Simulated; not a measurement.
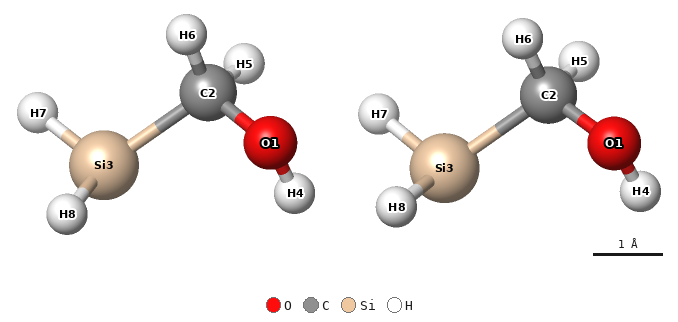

Two geometries of CH5OSi (multiplicity 2), drawn at one scale. One is the start of a relaxation, the other its converged end. A ball-and-stick model, seen at a tilt.

All numbers below come from UKS B3LYP/def2-SVP. Settings: collinear spin; force threshold 0.015 eV/Å; at most 40 steps.

Q: Which one is relaxed?

A: The right one is the relaxed one. The run was meant to prepare an end point of a later path (inversion) calculation, from a guessed geometry; whether the relaxed structure still is that end point isn't judged here. H8 moves most after the best rigid fit: 0.18 Å. Largest moves by element: H 0.18 Å, O 0.07 Å, C 0.05 Å, Si 0.05 Å. Among the contacts that change: Si3–H7 1.457 → 1.498 Å, C2–H5 1.098 → 1.110 Å, C2–H6 1.094 → 1.106 Å, C2–Si3 1.911 → 1.920 Å. Bond angles that change, for instance: H7–Si3–H8 115.6° → 110.3°, Si3–C2–H5 113.0° → 110.1°, Si3–C2–H6 110.0° → 107.2°. The energy falls by 1.46 kcal/mol in 6 geometry steps. Largest force component: 0.98 eV/Å at the start, 0.011 eV/Å at the end. The run took 25 s on 1 thread of Arm Neoverse V1 (shared host), peak memory 0.17 GiB.
